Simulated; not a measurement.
**Molecular dynamics of GaH3 (part 1 of 5)**

- system: GaH3
- method: RKS revPBE-D4/def2-mTZVP

It belongs to a series of runs on one base structure; here: dynamics from the highest image of the converged band. Figures and captions count atoms from 1; the log counts them from 0 in places.

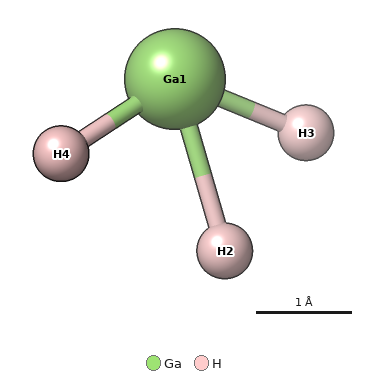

**Figure 1.** The structure as given in the input (ball-and-stick view, seen at a tilt; atoms are numbered from 1 in the order of the input). Sticks mark near contacts. Bond lengths as drawn: Ga–H 1.58 to 1.88 Å.

### The input
```yaml
crystal:
  periodic: [false, false, false]
  atoms:
    - { symbol: Ga, position_ang: [0.420009, -1.0e-06, -0.58164] }
    - { symbol: H, position_ang: [0.491832, 0.0, 1.299941] }
    - { symbol: H, position_ang: [1.744062, 0.0, 0.283992] }
    - { symbol: H, position_ang: [-1.077302, 0.0, -0.090792] }
basis:
  gaussian: { orbitals: def2-mTZVP }
hamiltonian:
  xc: revpbe
  dispersion: d4
md:
  timestep: 0.5
  n_steps: 200
  ensemble: nve
  temperature: 100.0
  initial_velocities: maxwell_boltzmann
  seed: 8743
```

Hardware: 1 thread of Arm Neoverse V1, 24 GiB of memory available, shared host.

Command:
```bash
dft run input.yaml --threads 1 --pin off --max-ram 2048MiB --backend cpu --events-out ev --progress --plain --runs-dir out
```

### Output
```
Engine: dft, aarch64-unknown-linux-gnu
Functional definition: revPBE
  parameter kappa = 1.245
  parameter beta = 0.06672455060314922
  exchange = pbe_x(kappa = kappa, mu = beta*pi^2/3)
  correlation = pbe_c(beta = beta)
507 factors; their error is unknown
mean field evaluation 1: about -52416.8857 eV, gradient 3.6e1 eV
mean field evaluation 2: about -52409.7408 eV, gradient 6.2e1 eV
mean field evaluation 4: about -52419.7378 eV, gradient 3.6e0 eV
mean field evaluation 8: about -52419.8200 eV, gradient 1.9e-1 eV
mean field evaluation 16: about -52419.8062 eV, gradient 8.4e-5 eV
mean field -52419.80621902 eV, -1926.3923471281 hartree, gradient 8.4e-5 eV, S^2 0.000000; 0 other end points of the search recorded, 0 dependent functions left out
the calculation of the forces begins
reference -52419.80625897 eV, -1926.3923485964 hartree; 17, 17 occupied and 28, 28 virtual orbitals, 507 factors
md step     0: t =     0.00 fs  T =   100.0 K  F+E_penalty+E_count = -52419.93446253 eV  E_kin = 0.025852 eV  conserved = -52419.90861053 eV  (26 SCF iters)
these checks for a lower state are left out or cut short: starts, cluster_reference, orbital_swaps, neighbouring_geometries, increment
507 factors; their error is unknown
mean field -52419.80717366 eV, -1926.3923822107 hartree, gradient 1.3e-5 eV, S^2 0.000000; 0 other end points of the search recorded, 0 dependent functions left out
the calculation of the forces begins
reference -52419.80721361 eV, -1926.3923836786 hartree; 17, 17 occupied and 28, 28 virtual orbitals, 507 factors
md step     1: t =     0.50 fs  T =    99.8 K  F+E_penalty+E_count = -52419.93440527 eV  E_kin = 0.025795 eV  conserved = -52419.90861054 eV  (22 SCF iters)
[... from here on the SCF iterations and repeated set-up lines of each step are left out, up to the last step ...]
md step     2: t =     1.00 fs  T =    98.6 K  F+E_penalty+E_count = -52419.93409139 eV  E_kin = 0.025481 eV  conserved = -52419.90861037 eV  (21 SCF iters)
md step     3: t =     1.50 fs  T =    96.4 K  F+E_penalty+E_count = -52419.93352532 eV  E_kin = 0.024915 eV  conserved = -52419.90860992 eV  (21 SCF iters)
md step     4: t =     2.00 fs  T =    93.3 K  F+E_penalty+E_count = -52419.93271666 eV  E_kin = 0.024108 eV  conserved = -52419.90860911 eV  (21 SCF iters)
md step     5: t =     2.50 fs  T =    89.3 K  F+E_penalty+E_count = -52419.93168117 eV  E_kin = 0.023073 eV  conserved = -52419.90860788 eV  (21 SCF iters)
md step     6: t =     3.00 fs  T =    84.5 K  F+E_penalty+E_count = -52419.93044162 eV  E_kin = 0.021835 eV  conserved = -52419.90860617 eV  (21 SCF iters)
md step     7: t =     3.50 fs  T =    79.0 K  F+E_penalty+E_count = -52419.92902809 eV  E_kin = 0.020424 eV  conserved = -52419.90860400 eV  (21 SCF iters)
md step     8: t =     4.00 fs  T =    73.0 K  F+E_penalty+E_count = -52419.92747775 eV  E_kin = 0.018876 eV  conserved = -52419.90860141 eV  (21 SCF iters)
md step     9: t =     4.50 fs  T =    66.7 K  F+E_penalty+E_count = -52419.92583396 eV  E_kin = 0.017235 eV  conserved = -52419.90859850 eV  (21 SCF iters)
md step    10: t =     5.00 fs  T =    60.1 K  F+E_penalty+E_count = -52419.92414481 eV  E_kin = 0.015549 eV  conserved = -52419.90859539 eV  (21 SCF iters)
md step    11: t =     5.50 fs  T =    53.6 K  F+E_penalty+E_count = -52419.92246115 eV  E_kin = 0.013869 eV  conserved = -52419.90859222 eV  (21 SCF iters)
md step    12: t =     6.00 fs  T =    47.4 K  F+E_penalty+E_count = -52419.92083428 eV  E_kin = 0.012245 eV  conserved = -52419.90858914 eV  (21 SCF iters)
md step    13: t =     6.50 fs  T =    41.5 K  F+E_penalty+E_count = -52419.91931359 eV  E_kin = 0.010727 eV  conserved = -52419.90858633 eV  (19 SCF iters)
md step    14: t =     7.00 fs  T =    36.2 K  F+E_penalty+E_count = -52419.91794407 eV  E_kin = 0.009360 eV  conserved = -52419.90858391 eV  (19 SCF iters)
md step    15: t =     7.50 fs  T =    31.7 K  F+E_penalty+E_count = -52419.91676421 eV  E_kin = 0.008182 eV  conserved = -52419.90858200 eV  (19 SCF iters)
md step    16: t =     8.00 fs  T =    27.9 K  F+E_penalty+E_count = -52419.91580432 eV  E_kin = 0.007224 eV  conserved = -52419.90858068 eV  (19 SCF iters)
md step    17: t =     8.50 fs  T =    25.2 K  F+E_penalty+E_count = -52419.91508533 eV  E_kin = 0.006505 eV  conserved = -52419.90857998 eV  (19 SCF iters)
md step    18: t =     9.00 fs  T =    23.4 K  F+E_penalty+E_count = -52419.91461830 eV  E_kin = 0.006038 eV  conserved = -52419.90857990 eV  (19 SCF iters)
md step    19: t =     9.50 fs  T =    22.5 K  F+E_penalty+E_count = -52419.91440448 eV  E_kin = 0.005824 eV  conserved = -52419.90858038 eV  (19 SCF iters)
md step    20: t =    10.00 fs  T =    22.6 K  F+E_penalty+E_count = -52419.91443607 eV  E_kin = 0.005855 eV  conserved = -52419.90858135 eV  (19 SCF iters)
md step    21: t =    10.50 fs  T =    23.7 K  F+E_penalty+E_count = -52419.91469736 eV  E_kin = 0.006115 eV  conserved = -52419.90858271 eV  (19 SCF iters)
md step    22: t =    11.00 fs  T =    25.5 K  F+E_penalty+E_count = -52419.91516631 eV  E_kin = 0.006582 eV  conserved = -52419.90858435 eV  (19 SCF iters)
md step    23: t =    11.50 fs  T =    28.0 K  F+E_penalty+E_count = -52419.91581627 eV  E_kin = 0.007230 eV  conserved = -52419.90858617 eV  (19 SCF iters)
md step    24: t =    12.00 fs  T =    31.1 K  F+E_penalty+E_count = -52419.91661765 eV  E_kin = 0.008030 eV  conserved = -52419.90858803 eV  (19 SCF iters)
md step    25: t =    12.50 fs  T =    34.6 K  F+E_penalty+E_count = -52419.91753962 eV  E_kin = 0.008950 eV  conserved = -52419.90858987 eV  (25 SCF iters)
md step    26: t =    13.00 fs  T =    38.5 K  F+E_penalty+E_count = -52419.91855140 eV  E_kin = 0.009960 eV  conserved = -52419.90859161 eV  (22 SCF iters)
md step    27: t =    13.50 fs  T =    42.7 K  F+E_penalty+E_count = -52419.91962327 eV  E_kin = 0.011030 eV  conserved = -52419.90859323 eV  (22 SCF iters)
md step    28: t =    14.00 fs  T =    46.9 K  F+E_penalty+E_count = -52419.92072721 eV  E_kin = 0.012133 eV  conserved = -52419.90859470 eV  (22 SCF iters)
md step    29: t =    14.50 fs  T =    51.2 K  F+E_penalty+E_count = -52419.92183720 eV  E_kin = 0.013241 eV  conserved = -52419.90859603 eV  (22 SCF iters)
md step    30: t =    15.00 fs  T =    55.4 K  F+E_penalty+E_count = -52419.92292920 eV  E_kin = 0.014332 eV  conserved = -52419.90859726 eV  (22 SCF iters)
md step    31: t =    15.50 fs  T =    59.5 K  F+E_penalty+E_count = -52419.92398089 eV  E_kin = 0.015382 eV  conserved = -52419.90859842 eV  (22 SCF iters)
md step    32: t =    16.00 fs  T =    63.3 K  F+E_penalty+E_count = -52419.92497131 eV  E_kin = 0.016372 eV  conserved = -52419.90859955 eV  (22 SCF iters)
md step    33: t =    16.50 fs  T =    66.8 K  F+E_penalty+E_count = -52419.92588052 eV  E_kin = 0.017280 eV  conserved = -52419.90860067 eV  (22 SCF iters)
md step    34: t =    17.00 fs  T =    70.0 K  F+E_penalty+E_count = -52419.92668945 eV  E_kin = 0.018088 eV  conserved = -52419.90860178 eV  (22 SCF iters)
md step    35: t =    17.50 fs  T =    72.6 K  F+E_penalty+E_count = -52419.92738003 eV  E_kin = 0.018777 eV  conserved = -52419.90860286 eV  (22 SCF iters)
md step    36: t =    18.00 fs  T =    74.8 K  F+E_penalty+E_count = -52419.92793581 eV  E_kin = 0.019332 eV  conserved = -52419.90860383 eV  (22 SCF iters)
md step    37: t =    18.50 fs  T =    76.4 K  F+E_penalty+E_count = -52419.92834293 eV  E_kin = 0.019738 eV  conserved = -52419.90860460 eV  (22 SCF iters)
md step    38: t =    19.00 fs  T =    77.3 K  F+E_penalty+E_count = -52419.92859152 eV  E_kin = 0.019986 eV  conserved = -52419.90860505 eV  (22 SCF iters)
md step    39: t =    19.50 fs  T =    77.6 K  F+E_penalty+E_count = -52419.92867724 eV  E_kin = 0.020072 eV  conserved = -52419.90860508 eV  (22 SCF iters)
md step    40: t =    20.00 fs  T =    77.4 K  F+E_penalty+E_count = -52419.92860272 eV  E_kin = 0.019998 eV  conserved = -52419.90860460 eV  (22 SCF iters)
md step    41: t =    20.50 fs  T =    76.5 K  F+E_penalty+E_count = -52419.92837848 eV  E_kin = 0.019775 eV  conserved = -52419.90860360 eV  (22 SCF iters)
md step    42: t =    21.00 fs  T =    75.1 K  F+E_penalty+E_count = -52419.92802305 eV  E_kin = 0.019421 eV  conserved = -52419.90860210 eV  (22 SCF iters)
md step    43: t =    21.50 fs  T =    73.3 K  F+E_penalty+E_count = -52419.92756231 eV  E_kin = 0.018962 eV  conserved = -52419.90860022 eV  (22 SCF iters)
md step    44: t =    22.00 fs  T =    71.3 K  F+E_penalty+E_count = -52419.92702781 eV  E_kin = 0.018430 eV  conserved = -52419.90859808 eV  (19 SCF iters)
md step    45: t =    22.50 fs  T =    69.1 K  F+E_penalty+E_count = -52419.92645451 eV  E_kin = 0.017859 eV  conserved = -52419.90859586 eV  (19 SCF iters)
md step    46: t =    23.00 fs  T =    66.9 K  F+E_penalty+E_count = -52419.92587825 eV  E_kin = 0.017285 eV  conserved = -52419.90859375 eV  (18 SCF iters)
md step    47: t =    23.50 fs  T =    64.8 K  F+E_penalty+E_count = -52419.92533314 eV  E_kin = 0.016741 eV  conserved = -52419.90859189 eV  (18 SCF iters)
md step    48: t =    24.00 fs  T =    62.9 K  F+E_penalty+E_count = -52419.92484924 eV  E_kin = 0.016259 eV  conserved = -52419.90859038 eV  (18 SCF iters)
md step    49: t =    24.50 fs  T =    61.4 K  F+E_penalty+E_count = -52419.92445097 eV  E_kin = 0.015862 eV  conserved = -52419.90858929 eV  (26 SCF iters)
md step    50: t =    25.00 fs  T =    60.2 K  F+E_penalty+E_count = -52419.92415592 eV  E_kin = 0.015567 eV  conserved = -52419.90858865 eV  (19 SCF iters)
md step    51: t =    25.50 fs  T =    59.5 K  F+E_penalty+E_count = -52419.92397447 eV  E_kin = 0.015386 eV  conserved = -52419.90858845 eV  (19 SCF iters)
md step    52: t =    26.00 fs  T =    59.3 K  F+E_penalty+E_count = -52419.92391009 eV  E_kin = 0.015321 eV  conserved = -52419.90858862 eV  (19 SCF iters)
md step    53: t =    26.50 fs  T =    59.5 K  F+E_penalty+E_count = -52419.92396023 eV  E_kin = 0.015371 eV  conserved = -52419.90858907 eV  (19 SCF iters)
md step    54: t =    27.00 fs  T =    60.1 K  F+E_penalty+E_count = -52419.92411784 eV  E_kin = 0.015528 eV  conserved = -52419.90858967 eV  (19 SCF iters)
md step    55: t =    27.50 fs  T =    61.1 K  F+E_penalty+E_count = -52419.92437339 eV  E_kin = 0.015783 eV  conserved = -52419.90859027 eV  (19 SCF iters)
md step    56: t =    28.00 fs  T =    62.4 K  F+E_penalty+E_count = -52419.92471712 eV  E_kin = 0.016126 eV  conserved = -52419.90859072 eV  (22 SCF iters)
md step    57: t =    28.50 fs  T =    64.0 K  F+E_penalty+E_count = -52419.92514153 eV  E_kin = 0.016551 eV  conserved = -52419.90859085 eV  (22 SCF iters)
md step    58: t =    29.00 fs  T =    66.0 K  F+E_penalty+E_count = -52419.92564380 eV  E_kin = 0.017053 eV  conserved = -52419.90859053 eV  (21 SCF iters)
md step    59: t =    29.50 fs  T =    68.2 K  F+E_penalty+E_count = -52419.92622778 eV  E_kin = 0.017638 eV  conserved = -52419.90858966 eV  (21 SCF iters)
md step    60: t =    30.00 fs  T =    70.9 K  F+E_penalty+E_count = -52419.92690537 eV  E_kin = 0.018317 eV  conserved = -52419.90858822 eV  (21 SCF iters)
md step    61: t =    30.50 fs  T =    73.9 K  F+E_penalty+E_count = -52419.92769720 eV  E_kin = 0.019111 eV  conserved = -52419.90858621 eV  (21 SCF iters)
md step    62: t =    31.00 fs  T =    77.6 K  F+E_penalty+E_count = -52419.92863236 eV  E_kin = 0.020049 eV  conserved = -52419.90858372 eV  (21 SCF iters)
md step    63: t =    31.50 fs  T =    81.9 K  F+E_penalty+E_count = -52419.92974767 eV  E_kin = 0.021167 eV  conserved = -52419.90858082 eV  (21 SCF iters)
md step    64: t =    32.00 fs  T =    87.1 K  F+E_penalty+E_count = -52419.93108651 eV  E_kin = 0.022509 eV  conserved = -52419.90857759 eV  (22 SCF iters)
md step    65: t =    32.50 fs  T =    93.3 K  F+E_penalty+E_count = -52419.93269785 eV  E_kin = 0.024124 eV  conserved = -52419.90857409 eV  (22 SCF iters)
md step    66: t =    33.00 fs  T =   100.8 K  F+E_penalty+E_count = -52419.93463561 eV  E_kin = 0.026065 eV  conserved = -52419.90857031 eV  (22 SCF iters)
md step    67: t =    33.50 fs  T =   109.8 K  F+E_penalty+E_count = -52419.93695874 eV  E_kin = 0.028393 eV  conserved = -52419.90856619 eV  (22 SCF iters)
md step    68: t =    34.00 fs  T =   120.6 K  F+E_penalty+E_count = -52419.93973210 eV  E_kin = 0.031170 eV  conserved = -52419.90856164 eV  (27 SCF iters)
md step    69: t =    34.50 fs  T =   133.3 K  F+E_penalty+E_count = -52419.94302794 eV  E_kin = 0.034471 eV  conserved = -52419.90855655 eV  (26 SCF iters)
md step    70: t =    35.00 fs  T =   148.4 K  F+E_penalty+E_count = -52419.94692793 eV  E_kin = 0.038377 eV  conserved = -52419.90855073 eV  (26 SCF iters)
md step    71: t =    35.50 fs  T =   166.3 K  F+E_penalty+E_count = -52419.95152544 eV  E_kin = 0.042981 eV  conserved = -52419.90854403 eV  (26 SCF iters)
md step    72: t =    36.00 fs  T =   187.2 K  F+E_penalty+E_count = -52419.95692798 eV  E_kin = 0.048392 eV  conserved = -52419.90853633 eV  (26 SCF iters)
md step    73: t =    36.50 fs  T =   211.7 K  F+E_penalty+E_count = -52419.96325881 eV  E_kin = 0.054732 eV  conserved = -52419.90852686 eV  (25 SCF iters, 3 dispersion substeps)
md step    74: t =    37.00 fs  T =   240.4 K  F+E_penalty+E_count = -52419.97066012 eV  E_kin = 0.062144 eV  conserved = -52419.90851626 eV  (26 SCF iters, 3 dispersion substeps)
md step    75: t =    37.50 fs  T =   273.8 K  F+E_penalty+E_count = -52419.97929321 eV  E_kin = 0.070789 eV  conserved = -52419.90850448 eV  (25 SCF iters, 3 dispersion substeps)
md step    76: t =    38.00 fs  T =   312.7 K  F+E_penalty+E_count = -52419.98933976 eV  E_kin = 0.080848 eV  conserved = -52419.90849153 eV  (25 SCF iters, 3 dispersion substeps)
md step    77: t =    38.50 fs  T =   357.9 K  F+E_penalty+E_count = -52420.00100228 eV  E_kin = 0.092525 eV  conserved = -52419.90847745 eV  (25 SCF iters, 3 dispersion substeps)
md step    78: t =    39.00 fs  T =   410.2 K  F+E_penalty+E_count = -52420.01450409 eV  E_kin = 0.106042 eV  conserved = -52419.90846232 eV  (25 SCF iters, 3 dispersion substeps)
md step    79: t =    39.50 fs  T =   470.5 K  F+E_penalty+E_count = -52420.03008892 eV  E_kin = 0.121643 eV  conserved = -52419.90844624 eV  (25 SCF iters, 3 dispersion substeps)
md step    80: t =    40.00 fs  T =   540.0 K  F+E_penalty+E_count = -52420.04802007 eV  E_kin = 0.139591 eV  conserved = -52419.90842936 eV  (25 SCF iters, 3 dispersion substeps)
md step    81: t =    40.50 fs  T =   619.6 K  F+E_penalty+E_count = -52420.06857915 eV  E_kin = 0.160167 eV  conserved = -52419.90841189 eV  (25 SCF iters, 3 dispersion substeps)
md step    82: t =    41.00 fs  T =   710.5 K  F+E_penalty+E_count = -52420.09206387 eV  E_kin = 0.183670 eV  conserved = -52419.90839414 eV  (24 SCF iters, 3 dispersion substeps)
md step    83: t =    41.50 fs  T =   813.9 K  F+E_penalty+E_count = -52420.11878472 eV  E_kin = 0.210408 eV  conserved = -52419.90837662 eV  (25 SCF iters, 3 dispersion substeps)
md step    84: t =    42.00 fs  T =   931.1 K  F+E_penalty+E_count = -52420.14905915 eV  E_kin = 0.240699 eV  conserved = -52419.90836007 eV  (24 SCF iters, 3 dispersion substeps)
md step    85: t =    42.50 fs  T =  1063.2 K  F+E_penalty+E_count = -52420.18320238 eV  E_kin = 0.274857 eV  conserved = -52419.90834565 eV  (25 SCF iters, 3 dispersion substeps)
md step    86: t =    43.00 fs  T =  1211.4 K  F+E_penalty+E_count = -52420.22151243 eV  E_kin = 0.313177 eV  conserved = -52419.90833514 eV  (25 SCF iters, 3 dispersion substeps)
md step    87: t =    43.50 fs  T =  1376.7 K  F+E_penalty+E_count = -52420.26424688 eV  E_kin = 0.355916 eV  conserved = -52419.90833113 eV  (24 SCF iters, 3 dispersion substeps)
md step    88: t =    44.00 fs  T =  1559.8 K  F+E_penalty+E_count = -52420.31158783 eV  E_kin = 0.403250 eV  conserved = -52419.90833734 eV  (25 SCF iters, 3 dispersion substeps)
md step    89: t =    44.50 fs  T =  1760.9 K  F+E_penalty+E_count = -52420.36359137 eV  E_kin = 0.455233 eV  conserved = -52419.90835884 eV  (23 SCF iters, 3 dispersion substeps)
md step    90: t =    45.00 fs  T =  1979.4 K  F+E_penalty+E_count = -52420.42011785 eV  E_kin = 0.511716 eV  conserved = -52419.90840222 eV  (23 SCF iters, 3 dispersion substeps)
md step    91: t =    45.50 fs  T =  2213.6 K  F+E_penalty+E_count = -52420.48074095 eV  E_kin = 0.572266 eV  conserved = -52419.90847537 eV  (23 SCF iters, 3 dispersion substeps)
md step    92: t =    46.00 fs  T =  2460.4 K  F+E_penalty+E_count = -52420.54463796 eV  E_kin = 0.636050 eV  conserved = -52419.90858752 eV  (24 SCF iters, 3 dispersion substeps)
md step    93: t =    46.50 fs  T =  2714.4 K  F+E_penalty+E_count = -52420.61046708 eV  E_kin = 0.701720 eV  conserved = -52419.90874732 eV  (25 SCF iters, 3 dispersion substeps)
md step    94: t =    47.00 fs  T =  2968.0 K  F+E_penalty+E_count = -52420.67625267 eV  E_kin = 0.767292 eV  conserved = -52419.90896107 eV  (23 SCF iters, 3 dispersion substeps)
md step    95: t =    47.50 fs  T =  3210.9 K  F+E_penalty+E_count = -52420.73931194 eV  E_kin = 0.830083 eV  conserved = -52419.90922882 eV  (24 SCF iters, 3 dispersion substeps)
md step    96: t =    48.00 fs  T =  3430.1 K  F+E_penalty+E_count = -52420.79627984 eV  E_kin = 0.886740 eV  conserved = -52419.90954005 eV  (24 SCF iters, 3 dispersion substeps)
md step    97: t =    48.50 fs  T =  3610.7 K  F+E_penalty+E_count = -52420.84329627 eV  E_kin = 0.933426 eV  conserved = -52419.90987009 eV  (23 SCF iters, 3 dispersion substeps)
md step    98: t =    49.00 fs  T =  3737.5 K  F+E_penalty+E_count = -52420.87639784 eV  E_kin = 0.966221 eV  conserved = -52419.91017639 eV  (23 SCF iters, 3 dispersion substeps)
md step    99: t =    49.50 fs  T =  3797.3 K  F+E_penalty+E_count = -52420.89208221 eV  E_kin = 0.981681 eV  conserved = -52419.91040091 eV  (23 SCF iters, 3 dispersion substeps)
md step   100: t =    50.00 fs  T =  3780.9 K  F+E_penalty+E_count = -52420.88791438 eV  E_kin = 0.977441 eV  conserved = -52419.91047318 eV  (24 SCF iters, 3 dispersion substeps)
md step   101: t =    50.50 fs  T =  3687.1 K  F+E_penalty+E_count = -52420.86349162 eV  E_kin = 0.953184 eV  conserved = -52419.91030713 eV  (24 SCF iters, 3 dispersion substeps)
md step   102: t =    51.00 fs  T =  3532.3 K  F+E_penalty+E_count = -52420.82301651 eV  E_kin = 0.913163 eV  conserved = -52419.90985380 eV  (24 SCF iters, 3 dispersion substeps)
md step   103: t =    51.50 fs  T =  3351.2 K  F+E_penalty+E_count = -52420.77568354 eV  E_kin = 0.866363 eV  conserved = -52419.90932087 eV  (25 SCF iters, 3 dispersion substeps)
md step   104: t =    52.00 fs  T =  3158.2 K  F+E_penalty+E_count = -52420.72522540 eV  E_kin = 0.816449 eV  conserved = -52419.90877600 eV  (26 SCF iters, 3 dispersion substeps)
md step   105: t =    52.50 fs  T =  2971.2 K  F+E_penalty+E_count = -52420.67642936 eV  E_kin = 0.768104 eV  conserved = -52419.90832528 eV  (25 SCF iters, 3 dispersion substeps)
md step   106: t =    53.00 fs  T =  2821.6 K  F+E_penalty+E_count = -52420.63764563 eV  E_kin = 0.729442 eV  conserved = -52419.90820399 eV  (26 SCF iters, 3 dispersion substeps)
md step   107: t =    53.50 fs  T =  2717.0 K  F+E_penalty+E_count = -52420.61072393 eV  E_kin = 0.702402 eV  conserved = -52419.90832239 eV  (24 SCF iters, 3 dispersion substeps)
md step   108: t =    54.00 fs  T =  2653.7 K  F+E_penalty+E_count = -52420.59453783 eV  E_kin = 0.686024 eV  conserved = -52419.90851378 eV  (24 SCF iters, 3 dispersion substeps)
md step   109: t =    54.50 fs  T =  2632.8 K  F+E_penalty+E_count = -52420.58936875 eV  E_kin = 0.680642 eV  conserved = -52419.90872673 eV  (24 SCF iters, 3 dispersion substeps)
md step   110: t =    55.00 fs  T =  2650.2 K  F+E_penalty+E_count = -52420.59418784 eV  E_kin = 0.685117 eV  conserved = -52419.90907105 eV  (25 SCF iters, 3 dispersion substeps)
md step   111: t =    55.50 fs  T =  2658.7 K  F+E_penalty+E_count = -52420.59677745 eV  E_kin = 0.687332 eV  conserved = -52419.90944583 eV  (25 SCF iters, 3 dispersion substeps)
md step   112: t =    56.00 fs  T =  2613.6 K  F+E_penalty+E_count = -52420.58521486 eV  E_kin = 0.675667 eV  conserved = -52419.90954764 eV  (25 SCF iters, 3 dispersion substeps)
md step   113: t =    56.50 fs  T =  2518.4 K  F+E_penalty+E_count = -52420.56057458 eV  E_kin = 0.651056 eV  conserved = -52419.90951845 eV  (25 SCF iters, 3 dispersion substeps)
```

The revPBE-D4/def2-mTZVP dynamics run behind this (4 atoms in its input) took 2.2 min of wall time on one thread of Arm Neoverse V1. The machine was shared, so the time is rough. The program was a development build.
